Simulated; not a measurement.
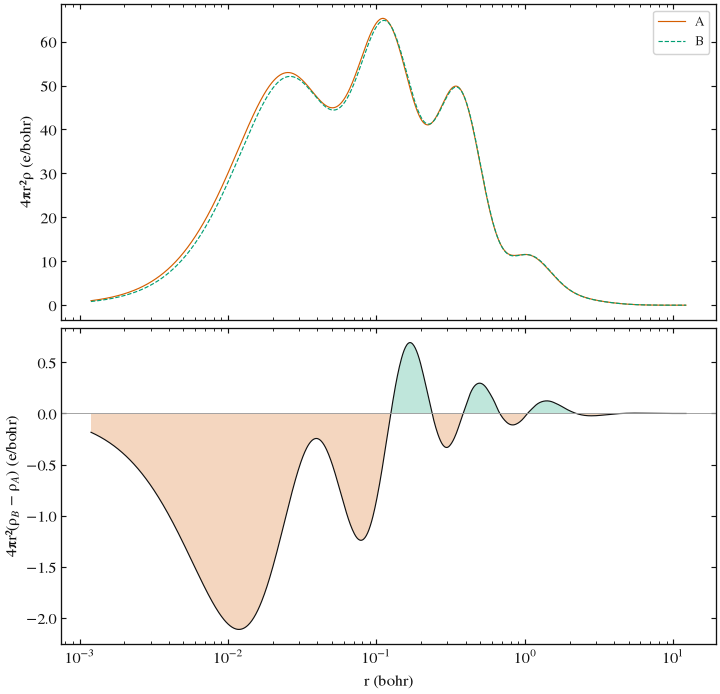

Atomic molybdenum (Mo) in [Kr] 4d5 5s1 (open shells shared over both j by 2j + 1) was computed with two values of the speed of light (atomic units): c = 1370.36; c = 171.295. Method: Dirac Kohn-Sham, LDA (Slater exchange, Perdew-Wang correlation), spin-unpolarised, spherical densities, point nucleus; computed with the in-house radial solver.

The plot shows both radial densities and the radial density of run B less that of run A; on the logarithmic r axis, areas aren't charges.

Assign A and B and describe the change of the density.

A is c = 171.295; B is c = 1370.36. B holds 0.19 electrons more than A where the difference is positive (most at r = 0.17 bohr) and 0.19 electrons fewer where it is negative (most at r = 0.012 bohr), with no net change.

Two timed runs behind this needed 0.12 s of wall time each, on one thread (processor not recorded).
